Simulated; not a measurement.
# Work function of Al(531)

A slab of Al(531) between vacuum on both sides (PBE, 12 × 12 k-points in the plane). The curve is the electrostatic potential energy of an electron, averaged over planes parallel to the surface; zero is the Fermi level.

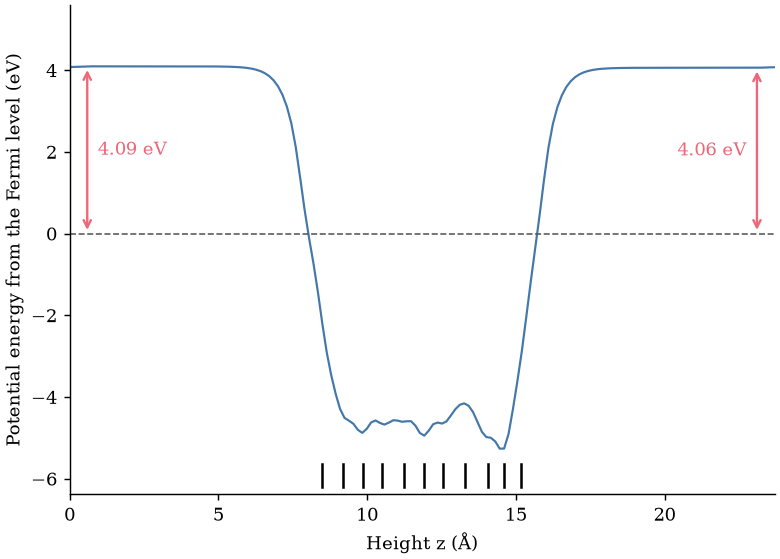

Away from the slab the potential is flat, and its height above the Fermi level is the work function: 4.06 eV on the upper face and 4.09 eV on the lower one. The difference of 0.03 eV is the step that the slab's dipole makes between its two sides. The ticks at the foot mark the 11 atomic layers, 6.7 Å from the first to the last. Near the lower face the layers keep the bulk's spacing, near the upper one they are relaxed. Near the atoms the curve depends on how their cores are smoothed; only its flat parts count here.

Values given without a source come from calculations.

Cost of the run (SCF and DOS, PBE, Al, 11 atoms, k-mesh 12×12×1, cutoff 420 eV): 1.7 min of wall time on 2 threads of Arm Neoverse V2, shared host.
